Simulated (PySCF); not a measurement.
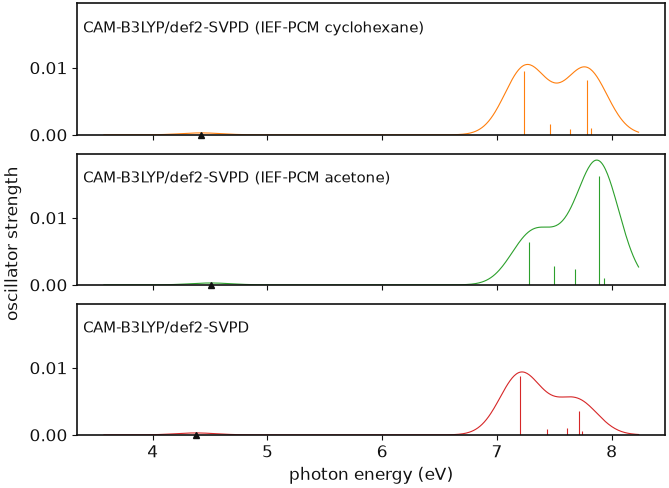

Vertical TDDFT spectra of C₃H₅ClO (3-chloropropanal), SMILES O=CCCCl at one geometry and several levels (PySCF 2.14.0, at a PBE0-D3(BJ)/def2-SVP geometry (no frequency check)); sticks with Gaussians of 1/e half-width 0.25 eV, the triangle marks S1, which has the same leading orbital pair at all these levels. Only the lowest states were computed, so the high end is incomplete.

Order the levels by their S1 energy.

From lowest to highest: CAM-B3LYP/def2-SVPD 4.38 eV, CAM-B3LYP/def2-SVPD (IEF-PCM cyclohexane) 4.42 eV, CAM-B3LYP/def2-SVPD (IEF-PCM acetone) 4.50 eV; a spread of 0.13 eV.

Caveats, for all or some of the runs: core orbitals are frozen in the response; one conformer of a flexible molecule.

Cost: 3 timed runs behind this (TDDFT CAM-B3LYP/def2-SVPD; inputs of 10 atoms) took 9.4 to 13 s of wall time each, on one thread of Intel Xeon Platinum 8581C. The hosts were shared with other jobs, which can slow a run.
